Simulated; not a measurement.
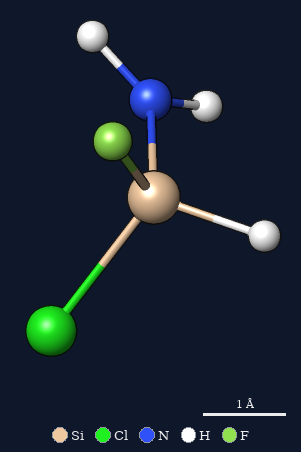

Starting structure of SiNH$_{3}$ClF. A ball-and-stick model, seen from a free direction.

The run prepares the start of a later molecular dynamics calculation, from a guessed geometry.

Computed with RKS PBE-D4/def2-SVP.

Input
```yaml
crystal:
  periodic: [false, false, false]
  atoms:
    - { symbol: Si, position_ang: [0.0, 0.0, 0.0] }
    - { symbol: Cl, position_ang: [0.0, 0.0, 2.13] }
    - { symbol: "N", position_ang: [1.7163, 0.0, -0.6061] }
    - { symbol: H, position_ang: [2.2145, -0.918, -0.7868] }
    - { symbol: H, position_ang: [2.2175, 0.918, -0.7783] }
    - { symbol: H, position_ang: [-0.6877, 1.1914, -0.4862] }
    - { symbol: F, position_ang: [-0.7489, -1.2974, -0.5295] }
basis:
  gaussian: { orbitals: def2-SVP }
hamiltonian:
  xc: pbe
  dispersion: d4
relax:
  f_tol: 0.02
  max_steps: 40
```

Command:
```bash
dft run input.yaml --threads 2 --pin off --max-ram 3072MiB --backend cpu --events-out ev --progress --plain --runs-dir out
```

Question: What does the optimiser find from here?

Answer: The largest move after the best rigid fit is that of H4, 0.40 Å. Largest moves by element: H 0.40 Å, Cl 0.18 Å, N 0.13 Å, F 0.07 Å, Si 0.07 Å. Among the contacts that change: Si1–N3 1.820 → 1.711 Å, Si1–Cl2 2.130 → 2.079 Å, Si1–F7 1.589 → 1.632 Å, N3–H4 1.060 → 1.022 Å. Bond angles that change, for instance: H4–N3–H5 120.0° → 112.0°, Cl2–Si1–F7 109.5° → 104.1°, Cl2–Si1–N3 109.5° → 113.9°. After 13 accepted moves (14 points after the start) the energy has fallen by 8.55 kcal/mol. The largest force component goes from 3.5 to 0.015 eV/Å. The line search rejected the trial step at point 6 of the run, counted from 0. The forces were under the threshold at step 12 (counted from 0), but the run went on from there.

Final geometry:

```xyz
7

Si    0.0615    0.0125   -0.0184
Cl    0.0278   -0.1633    2.0527
N     1.6323   -0.0430   -0.6946
H     2.3136   -0.7598   -0.4366
H     2.0830    0.8253   -0.9895
H    -0.5936    1.2854   -0.4316
F    -0.8129   -1.2630   -0.5389
```

After the run, drawn alike:

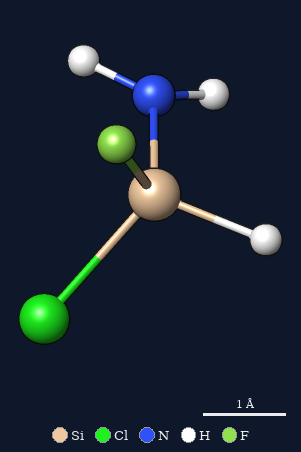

Run time: the PBE-D4/def2-SVP relaxation behind this (7 atoms in its input) needed 15 s on 2 threads of Intel Xeon at 2.6 GHz (Ice Lake), with a peak memory of 0.16 GiB. The host was shared, and the program was a development build.
